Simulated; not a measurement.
**Barriers and T(E) in SiC/Cd**

Wanted: barrier heights, local density of states and T(E) for SiC/Cd. The semiconductor is SiC zinc blende(111), undoped, with its far face capped by hydrogen, and the metal is Cd hcp(0001), with SiC wurtzite(0001) between them (whole bilayers). After relaxation the nearest pair at the metal is Cd–Si at 3.09 Å, at a slant. The common net has a side of 3.09 Å, which strains the semiconductor by -0.2 %, the layer between by +0.0 % and the metal by +2.0 %, against typed lattice constants near PBE's. The first steps treat the bulk crystals alone.

Method: PBE DFT, plane waves, PAW files, in the first sound run; inputs show where later runs differ.

### 1. The starting structure

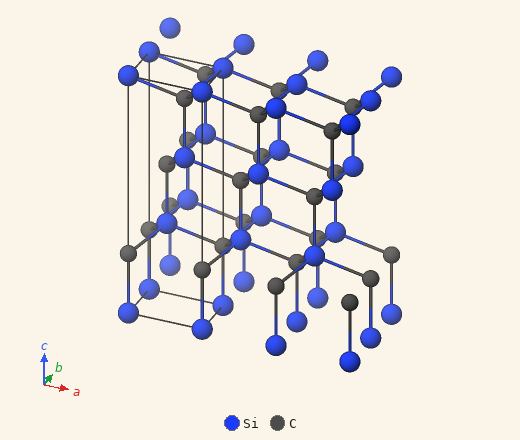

The cell as given, slightly off an axis (silicon blue, carbon dark grey). 3×2×1 cells are drawn. Bonds to atoms that aren't drawn are left out. Some periodic images of atoms are drawn too.

Coordinates:

```cif
data_structure
_symmetry_space_group_name_H-M 'P 1'
_symmetry_Int_Tables_number 1
_cell_length_a 3.0900
_cell_length_b 3.0900
_cell_length_c 7.5986
_cell_angle_alpha 90.000
_cell_angle_beta 90.000
_cell_angle_gamma 120.000
_cell_volume 62.83
loop_
_atom_site_label
_atom_site_type_symbol
_atom_site_fract_x
_atom_site_fract_y
_atom_site_fract_z
_atom_site_occupancy
Si1 Si 0.00000 0.00000 0.00000 1
C2 C 0.00000 0.00000 0.25000 1
Si3 Si 0.33333 0.66667 0.33333 1
C4 C 0.33333 0.66667 0.58333 1
Si5 Si 0.66667 0.33333 0.66667 1
C6 C 0.66667 0.33333 0.91667 1
```

### 2. The strained electrode, 6 atoms, electrode SiC zinc blende(111)

The electrode is held to the junction's net and relaxed along the normal; its spacing is used for the ideal lead layers.

Input file input.yaml:

```yaml
crystal:
  lattice:
    - [3.09, 0.0, 0.0]
    - [-1.545, 2.6760184977, 0.0]
    - [0.0, 0.0, 7.5986039995]
  atoms:
    - { symbol: Si, position: [0.0, 0.0, 0.0] }
    - { symbol: C, position: [0.0, 0.0, 0.25] }
    - { symbol: Si, position: [0.3333333333, 0.6666666667, 0.3333333333] }
    - { symbol: C, position: [0.3333333333, 0.6666666667, 0.5833333333] }
    - { symbol: Si, position: [0.6666666667, 0.3333333333, 0.6666666667] }
    - { symbol: C, position: [0.6666666667, 0.3333333333, 0.9166666667] }
kpoints:
  mp_grid: { grid: [12, 12, 4] }
scf:
  occupations: { method: fermi_dirac, width: 0.1 }
  max_iter: 150
hamiltonian:
  xc: pbe
relax:
  f_tol: 0.01
  max_steps: 40
  cell: { fix: [a, b, angles] }
```

Command:

```console
dft run input.yaml --threads 4 --pin off --max-ram 16384MiB --backend cpu --events-out ev --progress --plain --runs-dir out
```

Numbers of over 12 decimals in the logs are rounded to 6 here.

Output:

```text
Engine: dft, aarch64-unknown-linux-gnu
Pseudopotentials: kind: paw
Pseudopotential: Si, paw, valence charge 4, recommended cutoff 420 eV (normal), Si.paw
Pseudopotential: C, paw, valence charge 4, recommended cutoff 420 eV (normal), C.paw
Functional definition: PBE
  parameter kappa = 0.804
  parameter beta = 0.066725
  exchange = pbe_x(kappa = kappa, mu = beta*pi^2/3)
  correlation = pbe_c(beta = beta)
Crystal: 6 atoms, lattice volume = 62.832 Å³
Basis set: ecut = 420 eV, 1225 PW (Γ), exchange–correlation on 48×48×108 points (8 copies of the dense FFT grid, shifted against one another)
Bands: 18, of which v1, the nominal top of the filled ones, is band 12 counted from 1 (11 counted from 0)
Symmetry: 18 space group operations
Space group: R3m (ITA 160), of the structure as read, at distance tolerance 4.0e-5 Å
k-points: 69 of 576 (time reversal used)
Non-local potential: Si, projectors of the file, l = 0: 2, l = 1: 2, l = 2: 2
Non-local potential: C, projectors of the file, l = 0: 2, l = 1: 2, l = 2: 1
PAW form: soft (Blöchl's): semilocal exchange-correlation on the pseudo side does not see the compensation charge
PAW one-centre angular grid: Si, 110 points (default); XC on 64 Gauss nodes
PAW one-centre angular grid: C, 110 points (default); XC on 64 Gauss nodes
Initial density: superposition of atomic densities (neutral atoms: chi_scale 0, normalization atom), corrected by the library's trained network
Initial wavefunctions: pseudopotential atomic-orbital guess
Functional: x = pbe(κ = 0.804, μ = 0.219515), c = pbe(β = 0.066725)
SCF iter   1: F=—  HF=-2661.479184 eV  |F-HF|=—  |Δ(HF+E_count)|=         —  Δρ=2.36e-3  dr2=3.69e-3  ethr=1.77e-3  ⟨swp⟩=5.8  Hψ=7141  notcnv=0
preconditioner: auto → none  [insulator: Δε(μ)=1.338 eV  Ē_g=11.876 eV  σ=0.100 eV  W_gap=1.00  n_scr=4 (ndim 8)  ℏωp=22.9 eV  f_vac=0.000  D(μ)=0.00/eV (n_scr^D=0)  ε∞_Penn≈4.7]
SCF iter   2: F=—  HF=-2661.479153 eV  |F-HF|=—  |Δ(HF+E_count)|=   3.15e-5  Δρ=5.53e-4  dr2=5.72e-5  ethr=1.54e-5  ⟨swp⟩=2.3  Hψ=2590  notcnv=0
SCF iter   3: F=—  HF=-2661.479320 eV  |F-HF|=—  |Δ(HF+E_count)|=   1.68e-4  Δρ=2.58e-4  dr2=1.18e-5  ethr=2.38e-7  ⟨swp⟩=2.8  Hψ=1968  notcnv=0
iter 4 did not close the SCF: its close was put off for the readings that it lacked (scf_convergence_deferred on its scf_iter line)
SCF iter   4: F=-2661.479366 eV  HF=-2661.479366 eV  |F-HF|=1.87e-7  |Δ(HF+E_count)|=   4.61e-5  Δρ=1.36e-5  dr2=5.13e-8  ethr=4.93e-8  ⟨swp⟩=2.0  Hψ=1943  notcnv=0
iter 5 did not close the SCF: its close was put off for the readings that it lacked (scf_convergence_deferred on its scf_iter line)
SCF iter   5: F=-2661.479367 eV  HF=-2661.479367 eV  |F-HF|=6.85e-10  |Δ(HF+E_count)|=   2.10e-7  Δρ=1.53e-6  dr2=1.00e-9  ethr=2.14e-10  ⟨swp⟩=2.0  Hψ=1966  notcnv=0
SCF iter   6: F=-2661.479367 eV  HF=-2661.479367 eV  |F-HF|=3.96e-11  |Δ(HF+E_count)|=  8.23e-10  Δρ=2.85e-7  dr2=2.98e-11  ethr=4.18e-12  ⟨swp⟩=1.4  Hψ=3501  notcnv=0
SCF 1 converged in 6 iterations: F = -2661.479367 eV  dr2 = 2.98e-11
  greatest PAW one-centre occupation: 0.644 electrons in one spin orbital (limit 2), on the C atom at site 5 (counted from 0), in its partial waves of l = 0
relax step   1: F+E_penalty+E_count = -2661.47936651 eV  Δ(F+E_penalty+E_count) = +0.000e0 eV  max|allowed force component| = 3.411e-2 eV/Å  Δτ_max = 0.0000 Å  P = +0.607 GPa  Ω = 62.832 Å³  fix = [a, b, alpha, beta, gamma]  reactions: a +1.296, b +1.296 GPa  (6 SCF iters, dr2 threshold 1.00e-7 eV, accepted)
Crystal: 6 atoms, lattice volume = 62.780 Å³
Initial density: handed on by an earlier stage of this run
Initial wavefunctions: those handed on with the density
iter 1 solved again at ethr=1.65e-7 eV; its pass at ethr=3.10e-3 eV (dr2=3.97e-5 eV) is discarded
SCF iter   1: F=—  HF=-2661.479617 eV  |F-HF|=—  |Δ(HF+E_count)|=         —  Δρ=2.48e-4  dr2=4.24e-5  ethr=1.65e-7  ⟨swp⟩=2.8  Hψ=6922  notcnv=0
preconditioner: auto → none  [insulator: Δε(μ)=1.366 eV  Ē_g=11.892 eV  σ=0.100 eV  W_gap=1.00  n_scr=4 (ndim 8)  ℏωp=23.0 eV  f_vac=0.000  D(μ)=0.00/eV (n_scr^D=0)  ε∞_Penn≈4.7]
SCF iter   2: F=—  HF=-2661.479629 eV  |F-HF|=—  |Δ(HF+E_count)|=   1.24e-5  Δρ=6.18e-5  dr2=1.84e-6  ethr=1.65e-7  ⟨swp⟩=2.0  Hψ=1884  notcnv=0
iter 3 did not close the SCF: its close was put off for the readings that it lacked (scf_convergence_deferred on its scf_iter line)
SCF iter   3: F=-2661.479629 eV  HF=-2661.479629 eV  |F-HF|=5.73e-10  |Δ(HF+E_count)|=   4.82e-7  Δρ=1.71e-5  dr2=9.67e-8  ethr=7.67e-9  ⟨swp⟩=2.3  Hψ=2084  notcnv=0
iter 4 did not close the SCF: its close was put off for the readings that it lacked (scf_convergence_deferred on its scf_iter line)
SCF iter   4: F=-2661.479629 eV  HF=-2661.479629 eV  |F-HF|=1.71e-9  |Δ(HF+E_count)|=   6.04e-9  Δρ=2.90e-6  dr2=2.13e-9  ethr=4.03e-10  ⟨swp⟩=2.0  Hψ=2070  notcnv=0
iter 5 did not close the SCF: its close was put off for the readings that it lacked (scf_convergence_deferred on its scf_iter line)
SCF iter   5: F=-2661.479629 eV  HF=-2661.479629 eV  |F-HF|=4.18e-11  |Δ(HF+E_count)|=   1.85e-9  Δρ=3.42e-7  dr2=3.94e-11  ethr=8.88e-12  ⟨swp⟩=2.6  Hψ=2111  notcnv=0
SCF iter   6: F=-2661.479629 eV  HF=-2661.479629 eV  |F-HF|=0.00e0  |Δ(HF+E_count)|=  4.87e-11  Δρ=5.58e-8  dr2=8.91e-13  ethr=1.00e-12  ⟨swp⟩=1.0  Hψ=2760  notcnv=0
SCF 2 converged in 6 iterations: F = -2661.479629 eV  dr2 = 8.91e-13
relax step   2: F+E_penalty+E_count = -2661.47962892 eV  Δ(F+E_penalty+E_count) = -2.624e-4 eV  max|allowed force component| = 2.836e-2 eV/Å  Δτ_max = 0.0000 Å  P = +0.787 GPa  Ω = 62.780 Å³  energy of the carried Pulay correction = +9.321e-5 eV  fix = [a, b, alpha, beta, gamma]  reactions: a +1.332, b +1.332 GPa  (6 SCF iters, dr2 threshold 6.00e-7 eV, accepted)
Crystal: 6 atoms, lattice volume = 62.753 Å³
iter 1 solved again at ethr=8.37e-8 eV; its pass at ethr=3.10e-3 eV (dr2=2.01e-5 eV) is discarded
SCF iter   1: F=—  HF=-2661.479735 eV  |F-HF|=—  |Δ(HF+E_count)|=         —  Δρ=1.92e-4  dr2=2.26e-5  ethr=8.37e-8  ⟨swp⟩=2.8  Hψ=6794  notcnv=0
preconditioner: auto → none  [insulator: Δε(μ)=1.363 eV  Ē_g=11.895 eV  σ=0.100 eV  W_gap=1.00  n_scr=4 (ndim 8)  ℏωp=23.0 eV  f_vac=0.000  D(μ)=0.00/eV (n_scr^D=0)  ε∞_Penn≈4.7]
SCF iter   2: F=—  HF=-2661.479750 eV  |F-HF|=—  |Δ(HF+E_count)|=   1.52e-5  Δρ=5.45e-5  dr2=1.32e-6  ethr=8.37e-8  ⟨swp⟩=2.4  Hψ=1941  notcnv=0
iter 3 did not close the SCF: its close was put off for the readings that it lacked (scf_convergence_deferred on its scf_iter line)
SCF iter   3: F=-2661.479750 eV  HF=-2661.479750 eV  |F-HF|=1.92e-9  |Δ(HF+E_count)|=   4.30e-7  Δρ=1.21e-5  dr2=4.38e-8  ethr=5.48e-9  ⟨swp⟩=2.7  Hψ=2041  notcnv=0
iter 4 did not close the SCF: its close was put off for the readings that it lacked (scf_convergence_deferred on its scf_iter line)
SCF iter   4: F=-2661.479750 eV  HF=-2661.479750 eV  |F-HF|=4.22e-10  |Δ(HF+E_count)|=   1.01e-9  Δρ=2.62e-6  dr2=1.95e-9  ethr=1.82e-10  ⟨swp⟩=2.2  Hψ=2049  notcnv=0
iter 5 did not close the SCF: its close was put off for the readings that it lacked (scf_convergence_deferred on its scf_iter line)
SCF iter   5: F=-2661.479750 eV  HF=-2661.479750 eV  |F-HF|=1.96e-11  |Δ(HF+E_count)|=  5.76e-10  Δρ=2.56e-7  dr2=2.06e-11  ethr=8.14e-12  ⟨swp⟩=2.0  Hψ=2055  notcnv=0
SCF iter   6: F=-2661.479750 eV  HF=-2661.479750 eV  |F-HF|=2.27e-12  |Δ(HF+E_count)|=  2.68e-11  Δρ=4.57e-8  dr2=5.38e-13  ethr=1.00e-12  ⟨swp⟩=1.0  Hψ=2760  notcnv=0
SCF 3 converged in 6 iterations: F = -2661.479750 eV  dr2 = 5.38e-13
relax step   3: F+E_penalty+E_count = -2661.47974980 eV  Δ(F+E_penalty+E_count) = -1.209e-4 eV  max|allowed force component| = 9.692e-3 eV/Å  Δτ_max = 0.0004 Å  P = +0.880 GPa  Ω = 62.753 Å³  energy of the carried Pulay correction = +1.419e-4 eV  fix = [a, b, alpha, beta, gamma]  reactions: a +1.322, b +1.322 GPa  (6 SCF iters, dr2 threshold 2.31e-7 eV, accepted)
Initial wavefunctions: pseudopotential atomic-orbital guess (no wavefunctions were taken with the density)
iter 1 solved again at ethr=7.94e-8 eV; its pass at ethr=3.10e-3 eV (dr2=1.91e-5 eV) is discarded
SCF iter   1: F=—  HF=-2661.479602 eV  |F-HF|=—  |Δ(HF+E_count)|=         —  Δρ=7.19e-6  dr2=7.19e-9  ethr=7.94e-8  ⟨swp⟩=3.0  Hψ=10472  notcnv=0
preconditioner: auto → none  [insulator: Δε(μ)=1.362 eV  Ē_g=11.894 eV  σ=0.100 eV  W_gap=1.00  n_scr=4 (ndim 8)  ℏωp=23.0 eV  f_vac=0.000  D(μ)=0.00/eV (n_scr^D=0)  ε∞_Penn≈4.7]
SCF iter   2: F=—  HF=-2661.479625 eV  |F-HF|=—  |Δ(HF+E_count)|=   2.30e-5  Δρ=3.91e-6  dr2=2.54e-9  ethr=3.00e-11  ⟨swp⟩=3.1  Hψ=2782  notcnv=0
SCF iter   3: F=—  HF=-2661.479625 eV  |F-HF|=—  |Δ(HF+E_count)|=   1.73e-9  Δρ=2.45e-6  dr2=7.95e-10  ethr=1.06e-11  ⟨swp⟩=1.0  Hψ=1242  notcnv=0
iter 4 did not close the SCF: its close was put off for the readings that it lacked (scf_convergence_deferred on its scf_iter line)
SCF iter   4: F=-2661.479625 eV  HF=-2661.479625 eV  |F-HF|=1.82e-12  |Δ(HF+E_count)|=   1.51e-9  Δρ=2.28e-7  dr2=1.75e-11  ethr=3.31e-12  ⟨swp⟩=2.6  Hψ=2050  notcnv=0
iter 5 did not close the SCF: its close was put off for the readings that it lacked (scf_convergence_deferred on its scf_iter line)
SCF iter   5: F=-2661.479625 eV  HF=-2661.479625 eV  |F-HF|=1.36e-12  |Δ(HF+E_count)|=  6.82e-12  Δρ=9.25e-8  dr2=3.46e-12  ethr=1.00e-12  ⟨swp⟩=1.0  Hψ=1242  notcnv=0
iter 6 did not close the SCF: its close was put off for the readings that it lacked (scf_convergence_deferred on its scf_iter line)
SCF iter   6: F=-2661.479625 eV  HF=-2661.479625 eV  |F-HF|=1.36e-12  |Δ(HF+E_count)|=  1.82e-12  Δρ=3.65e-8  dr2=4.37e-13  ethr=1.00e-12  ⟨swp⟩=1.0  Hψ=1242  notcnv=0
iter 7 did not close the SCF: its close was put off for the readings that it lacked (scf_convergence_deferred on its scf_iter line)
SCF iter   7: F=-2661.479625 eV  HF=-2661.479625 eV  |F-HF|=0.00e0  |Δ(HF+E_count)|=  1.36e-12  Δρ=1.99e-8  dr2=1.25e-13  ethr=1.00e-12  ⟨swp⟩=1.0  Hψ=1242  notcnv=0
SCF iter   8: F=-2661.479625 eV  HF=-2661.479625 eV  |F-HF|=9.09e-13  |Δ(HF+E_count)|=    0.00e0  Δρ=5.40e-9  dr2=7.76e-15  ethr=1.00e-12  ⟨swp⟩=1.8  Hψ=2932  notcnv=0
SCF 4 converged in 8 iterations: F = -2661.479625 eV  dr2 = 7.76e-15
relax step   4: F+E_penalty+E_count = -2661.47962451 eV  Δ(F+E_penalty+E_count) = +1.253e-4 eV  max|allowed force component| = 9.687e-3 eV/Å  Δτ_max = 0.0000 Å  P = +0.877 GPa  Ω = 62.753 Å³  fix = [a, b, alpha, beta, gamma]  reactions: a +1.320, b +1.320 GPa  stress off target by 1.07e-2 GPa on what of the cell is left free  SCF on the basis re-selected at this cell (its energy is not comparable with the rows above)  (8 SCF iters)
basis re-selected at this cell: Δ(F+E_penalty+E_count) = +1.253e-4 eV, ΔP = -0.003 GPa vs the last step (what re-selecting the basis moved, of the pressure what is left beyond the Pulay correction that the steps carried, after the strain that the cell walked since its last selection, with what the two solves' SCF thresholds leave and, on support functions, any second-order correction that the steps lacked; it is no m [...]
SCF converged after 8 iterations
Free energy (F): -2661.479625 eV
Harris-Foulkes:  -2661.479625 eV  (|F-HF|=9.09e-13)
Internal energy: -2661.479569 eV  (E = F + TS)
E sigma→0 (E₀):  -2661.479597 eV
Entropy (-TS):   -0.000055 eV (-0.009 meV/atom)
Fermi energy:    10.121481 eV
--- Per-component energies (eV) ---
  E_band       = 83.491675
  E_kinetic    = 405.408620
  E_local      = -315.202422  (includes V_loc(G=0)·N_el)
  E_nonlocal   = 155.142734
  E_hartree    = 96.489220
  E_xc         = -315.928607
  E_vxc        = -327.353041  (∫ρ·V_xc dr)
  E_paw        = -1836.120591  (= ΣΔE_a)
  E_vpaw       = -27.482688  (= ΣTr[D̂ρ^β])
  E_aug_tail   = 0.000034  (compensation charges beyond the density's cutoff)
  E_ewald      = -851.268555
  E_smearing   = -0.000055  (= −TS)
  E_closure    = 0.000000  (closes the sum)
  Σ components = -2661.479625   (vs F -2661.479625, Δ=0.00e0)
--- Forces (eV/Å), atoms counted from 1 ---
  atom   1  Si    -0.00000000     0.00000000     0.00968752
  atom   2  C      0.00000000    -0.00000000    -0.00968736
  atom   3  Si    -0.00000000     0.00000000     0.00968752
  atom   4  C      0.00000000    -0.00000000    -0.00968736
  atom   5  Si    -0.00000000     0.00000000     0.00968752
  atom   6  C      0.00000000    -0.00000000    -0.00968736
  max |Σ_I F_I| component: 4.62e-7 eV/Å
--- Stress (GPa, compression-positive) ---
        1.320379      -0.000000       0.000000
        0.000000       1.320379      -0.000000
        0.000000      -0.000000      -0.010722
  P = ⅓ Tr σ = 0.8767 GPa (8.767 kbar)
--- Relaxed structure (3 steps of the walk, 3 accepted, 1 SCFs on fresh bases) ---
  F+E_penalty+E_count = -2661.47962451 eV   max|allowed force component| = 9.687e-3 eV/Å   (the final SCF, on the basis selected at the relaxed cell)
  cell:  # Å, volume = 62.7526 Å³
    - [3.090000, 0, 0]
    - [-1.545000, 2.676018, 0]
    - [0, 0, 7.588990]
  atoms:
    - { symbol: Si, position: [0, 0, 4.874965205861806e-5] }
    - { symbol: C, position: [0, 0, 0.249951] }
    - { symbol: Si, position: [0.333333, 0.666667, 0.333382] }
    - { symbol: C, position: [0.333333, 0.666667, 0.583285] }
    - { symbol: Si, position: [0.666667, 0.333333, 0.666715] }
    - { symbol: C, position: [0.666667, 0.333333, 0.916618] }
```

Wall time 6.7 s (4 threads of Arm Neoverse V2, shared host); peak memory 0.43 GiB.

Relaxation path:

```
step  energy less that of the first step (eV)  largest force component (eV/Å)  pressure (GPa)  volume (Å³)
   1                                   0.0000                          0.0341            0.61        62.83
   2                                  -0.0003                          0.0284            0.79        62.78
   3                                  -0.0004                          0.0097            0.88        62.75
  4*                                  -0.0003                          0.0097            0.88        62.75
```

Relaxation steps marked * repeat the geometry before them on a plane-wave basis chosen anew for their cell, so energy and pressure can jump there.

The run keeps the 18 symmetry operations that it works with, so distortions that break them were not tested.

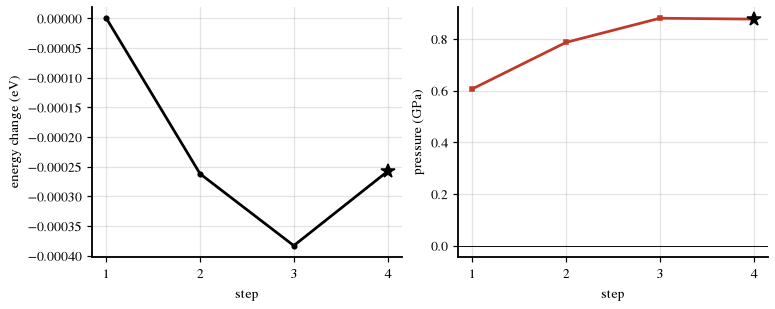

Energy and pressure along the relaxation. Stars mark steps on a basis chosen anew.

```
     cell as run  before  after  change
           a (Å)   3.090  3.090  +0.0 %
           b (Å)   3.090  3.090  +0.0 %
           c (Å)   7.599  7.589  -0.1 %
volume (Å³/atom)   10.47  10.46  -0.1 %
```

The relaxed structure:

```xyz
6
Lattice="3.0900 0.0000 0.0000 -1.5450 2.6760 0.0000 0.0000 0.0000 7.5890" Properties=species:S:1:pos:R:3 pbc="T T T"
Si    0.0000    0.0000    0.0004
C     0.0000    0.0000    1.8969
Si    0.0000    1.7840    2.5300
C     0.0000    1.7840    4.4265
Si    1.5450    0.8920    5.0597
C     1.5450    0.8920    6.9562
```

Numbers from this step:

```yaml
free_energy: -2661.4796 eV
fermi_energy: 10.12 eV
pressure: 0.8767 GPa
```

The cell shrank by 0.1 % in volume.

(Continued in part 2 of 6.)

[Logs are printed without paths, hosts, clocks, repeated set-up lines and the standing remarks that a program may print on its own settings, such as how far it seeks lower states.]

[Hosts, paths, dates, database ids (printed as entryN), source tags and the programs' standing remarks are cut or masked in the printed files.]
